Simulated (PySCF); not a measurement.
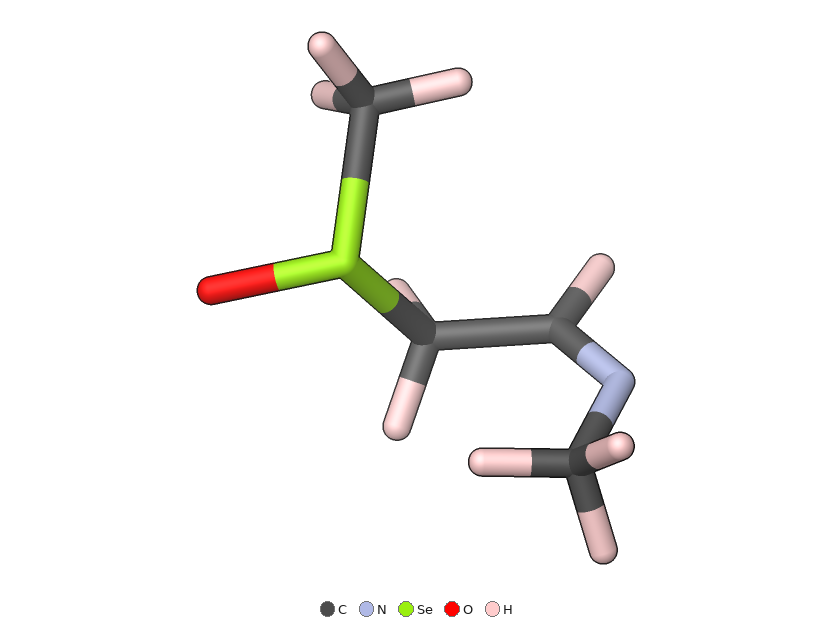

Computed geometry: GFN2-xTB optimisation. No frequency run is at hand to confirm it as a minimum. Method: ωB97X-D/def2-SVPD, gas phase (PySCF 2.14.0). Excitations: vertical, linear response.

Predict the main results.

The species is C₄H₉NOSe (`C/N=C\C[Se@@](C)=O`).
- dipole moment: 2.61 D
- HOMO energy (Kohn–Sham orbital): −8.75 eV
- LUMO energy (Kohn–Sham orbital): 0.65 eV
- HOMO–LUMO gap: 9.41 eV
- mean static polarisability: 89.8 bohr³
- lowest vertical singlet excitation: 4.61 eV
- its oscillator strength: 0.003
- brightest of the 8 lowest singlets: 5.16 eV
- its oscillator strength: 0.08

The geometry is semi-empirical. Around Se such bond lengths and angles can be off by a tenth of an ångström or more and by several degrees, and values that hang on the shape move with them.

Time and hardware: the TDDFT wB97X-D/def2-SVPD run behind this (16 atoms in its input) needed 67 s (wall time) on one thread (processor not recorded).
